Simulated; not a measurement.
# Reading g(r): amorphous TiO₂

Amorphous TiO₂ at 3.55 g/cm³. 72 atoms were held at 3200 K for 0.7 ps with the machine-learned potential MACE-MP-0b2 and cooled to 300 K within 2.7 ps, which gives the atoms little time to settle. After that the atoms were relaxed with PBE in the fixed cell. The density is an input, not a result. At this density PBE finds a pressure of 3.9 GPa: the cell would rather grow. g(r) compares the number of pairs at each distance with that of a uniform spread of atoms, here smoothed by 0.09 Å.

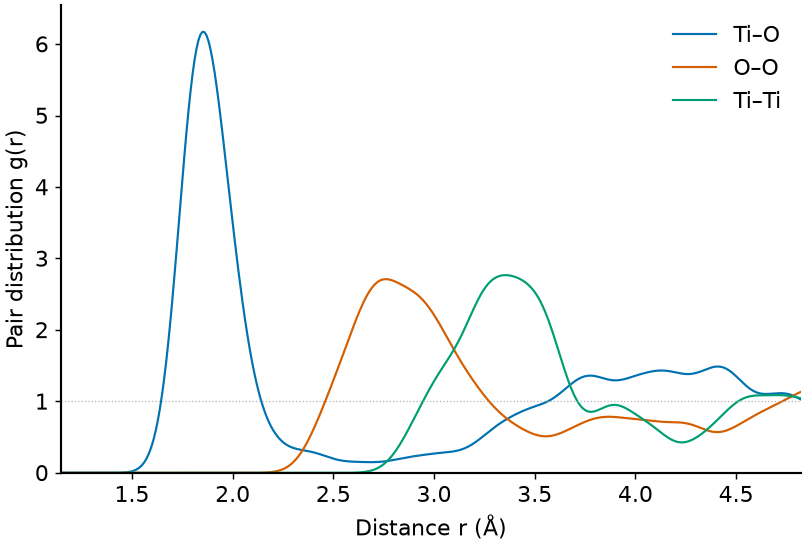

## Questions

1. Whose first peak comes first?
2. How many O neighbours has a Ti atom, and does the number depend on a cutoff?

## Answers

1. Ti–O, at 1.85 Å.
2. g(r) of Ti–O peaks at 1.9 Å. Counted to 2.7 Å, a Ti atom has 5.2 O neighbours on average, and 0.1 Å less makes that 5.1.

Unless a measurement is named, the values are calculated.

Measured cost: 8.8 min on 8 threads of Arm Neoverse V1, shared host (relaxation of atoms, PBE, TiO2, 72 atoms, k-mesh 2×2×2, cutoff 420 eV).
